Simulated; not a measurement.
## Electronic structure of Y2Mn in real space

The calculation's input:

```
crystal:
  lattice:
    - [0.0, 4.4142303299, 4.4142303299]
    - [4.4142303299, 0.0, 4.4142303299]
    - [4.4142303299, 4.4142303299, 0.0]
  atoms:
    - { symbol: "Y", position: [0.125, 0.125, 0.125] }
    - { symbol: "Y", position: [0.625, 0.125, 0.125] }
    - { symbol: "Y", position: [0.125, 0.125, 0.625] }
    - { symbol: "Y", position: [0.125, 0.625, 0.125] }
    - { symbol: Mn, position: [0.5, 0.5, 0.5], spin: 4.92 }
    - { symbol: Mn, position: [0.75, 0.75, 0.75], spin: 4.92 }
basis:
  ecutwfc: 420
kpoints:
  mp_grid: { grid: [8, 8, 8] }
hamiltonian:
  xc: pbe
scf:
  occupations: { method: gaussian, width: 0.1 }
output:
  forces: true
  stress: true
  eigenvalues: true
  populations: true
  write_density: true
  write_potential: true
  elf: true
  volumetric_format: npy
magnetization:
  spin_polarized: true
relax:
  adjacent_minimum: "off"
  f_tol: 0.01
  max_steps: 80
  cell: { stress_tol: 0.05 }
```

Run with:

```sh
dft run input.yaml --threads 1 --pin off --max-ram 2560MiB --backend cpu --events-out ev --progress --plain --runs-dir out
```

Below, planes, directions and counts refer to the conventional cell (a = 8.84 Å, b = 8.84 Å, c = 8.84 Å, α = 90.00°, β = 90.00°, γ = 90.00°).

The fields are those of the relaxed geometry.

Space group Fd-3m; started from the cubic Laves (C15)_227 prototype, which need not be the ambient phase; the SCF solution may not be the lowest one; the program warned that another magnetic order may lie lower; spin-polarised.

These are results of an electronic-structure code, DFT PBE, scalar-relativistic, plane waves, PAW, not measurements.

In a PAW calculation such maps are meaningful between the atoms, not at the nuclei.

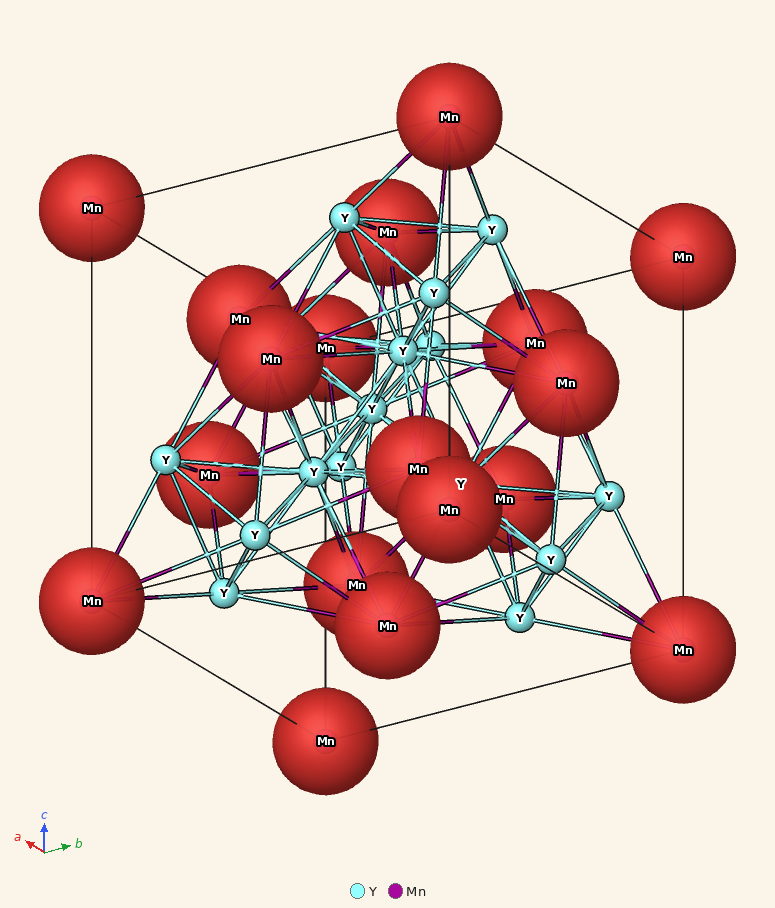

Figure 1. Isosurfaces of the spin density at +0.1 (red) and −0.1 e/Å³ (blue), seen at an oblique angle. Sticks mark near contacts.

Question: Which atoms carry the moments, and with what signs?

Answer: The largest spin moments sit on Mn: +4.5 μB (×8) in one cell of 24 atoms, with smaller moments on Y (up to −0.07 μB): parallel moments (a ferromagnetic arrangement) in this solution. The cell of the calculation (6 atoms) carries 8.3 μB of net spin moment. Only one sign reaches the isovalue.

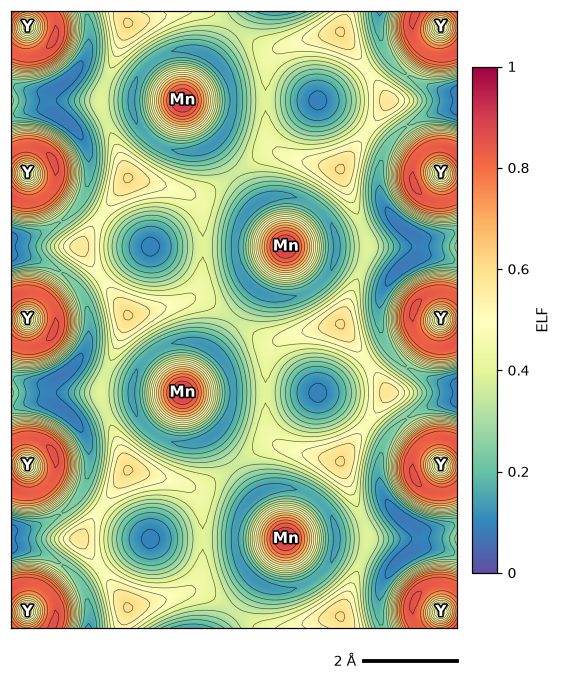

Figure 2. Electron localisation function on the (011) plane of the conventional cell.

Question: What does the map show?

Answer: The section cuts through Y and Mn sites. Y–Y (3.13 Å): the ELF is about 0.15 at the midpoint (no localised pair shows between them). Y–Mn (3.66 Å): the ELF is about 0.35 at the midpoint (no localised pair shows between them). The features right at Y and Mn lie inside the PAW spheres, where the map follows smoothed inner orbitals and isn't to be read closely.

The PBE cell relaxation behind this (6 atoms in its input) took 2.5 min (wall time) on one thread of Intel Xeon Platinum 8259CL (Skylake/Cascade Lake), with a peak memory of 0.79 GiB. The host was shared with other jobs. The program was a development build.
